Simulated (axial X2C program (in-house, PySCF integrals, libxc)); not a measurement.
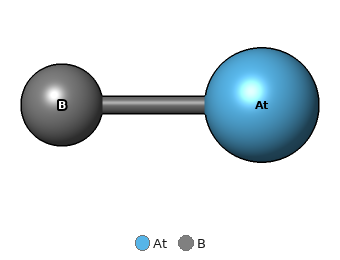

**Figure 1.** The molecule at the reference distance of 2.104 Å.

# Relativistic diatomic calculation, with input and output: AtB⁺

AtB⁺. The reference is closed-shell AtB²⁺; the roots are the vertical energy changes on adding an electron to it, which gives states of AtB⁺. The distance is the PBE0 minimum at charge 1. Computed at this level: EOM-EA-CCSD, two-component X2C with atomic mean-field Coulomb and Gaunt terms, At dyall-acv3z, B dyall-av3z (cores contracted) (axial X2C program (in-house, PySCF integrals, libxc)).

### Input
```
{"zs": [85, 5], "q": 1, "bas": ["dyall-acv3z", "dyall-av3z"], "r0": 2.32, "eom": "ea", "thr": -2.0, "nmax": 92, "grid": [1, 0.96, 1.045, 0.92, 1.09, 1.15]}
```

The line is the task of a batch: nuclear charges, charge, bases, a first guess of the distance and further settings. This report covers the levels named above. The log is that of the reference distance 2.104 Å.

The run was one of a batch that the task file lists, launched with:
```bash
python <driver script> task.json out
```

### Log
```
two-component X2C + atomic mean field  HF
basis functions 222  fitting functions 1222  grid points 5077
iter        total energy     max residual
   1     -22902.058100802     1.16e+00
   2     -22902.092357158     1.23e-02
   3     -22902.093421697     5.71e-02
   4     -22902.093982686     1.08e-02
   5     -22902.094068565     3.59e-03
   6     -22902.094106654     4.75e-03
   7     -22902.094118631     1.37e-03
   8     -22902.094124527     8.31e-04
   9     -22902.094125823     6.56e-04
  10     -22902.094126045     1.28e-04
  11     -22902.094126078     5.65e-05
  12     -22902.094126083     3.16e-05
  13     -22902.094126083     3.54e-06
  14     -22902.094126083     2.02e-06
  15     -22902.094126083     1.03e-06
converged
one-electron -31401.52345375  Coulomb 8833.65981764  exact exchange -418.15083980  xc functional 0.00000000  nuclear repulsion 106.89178453  atomic mean-field constant -22.97143470
correlated 18  virtual 276  natural virtual 84  E(MP2) -0.655404755  MP2 remainder -0.152198067
iter   CCSD correlation   residual
   1     -0.458172890   1.87e-01
   2     -0.474366046   9.62e-02
   3     -0.480301897   4.63e-02
   4     -0.480006466   1.98e-02
   5     -0.480266651   9.13e-03
   6     -0.480407990   3.31e-03
   7     -0.480386062   1.33e-03
   8     -0.480400133   5.02e-04
   9     -0.480390860   2.23e-04
  10     -0.480392288   9.72e-05
  11     -0.480391443   5.05e-05
  12     -0.480391705   2.59e-05
  13     -0.480391349   1.60e-05
  14     -0.480391547   8.74e-06
  15     -0.480391527   4.33e-06
(T) -0.015946761399039635  T1 0.0352  D1 0.0794  max T2 0.109
EOM-EA-CCSD roots
2*Omega      energy/Eh   energy/eV  one-particle weight
    1      -0.61051864    -16.6131      0.924
    1      -0.50075345    -13.6262      0.910
    1      -0.39165160    -10.6574      0.231
    1      -0.36659159     -9.9755      0.003
    1      -0.35393699     -9.6311      0.681
    3      -0.49241467    -13.3993      0.891
    3      -0.43668551    -11.8828      0.005
    3      -0.35470282     -9.6520      0.001
    3      -0.33449958     -9.1022      0.000
    5      -0.35403924     -9.6339      0.000
    5      -0.33002223     -8.9804      0.000
    7      -0.36484379     -9.9279      0.000
```

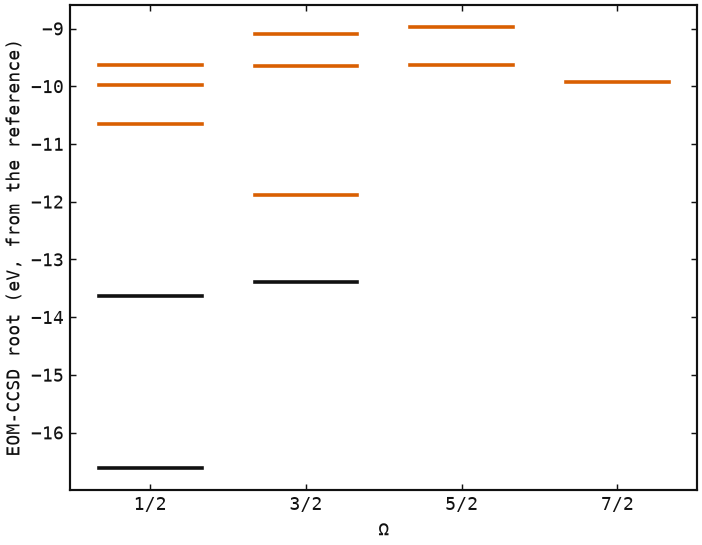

**Figure 2.** EOM-CCSD roots by Ω at 2.10 Å; roots whose one-particle weight is under 0.8 have the second colour. The lowest has Ω = 1/2 and lies at −16.613 eV, with one-particle weight 0.92. 9 of the 12 roots are less well described at this level.

### Key numbers

| quantity | value |
| --- | --- |
| outcome | converged |
| HF energy of the reference AtB²⁺ | −22902.09413 hartree |
| MP2 energy of the reference AtB²⁺ | −22902.74953 hartree |
| CCSD energy of the reference AtB²⁺ (with the MP2 share of the virtual spinors left out of the coupled-cluster step) | −22902.72672 hartree |
| CCSD(T) energy of the reference AtB²⁺ | −22902.74266 hartree |
| T1 diagnostic (spinor form; for a closed shell √2 times the usual value) | 0.035 |
| hardware | 1 thread of Arm Neoverse V2, 24 GiB of memory available, shared host |
| wall time | 21 s |
| peak memory | 1.1 GiB |
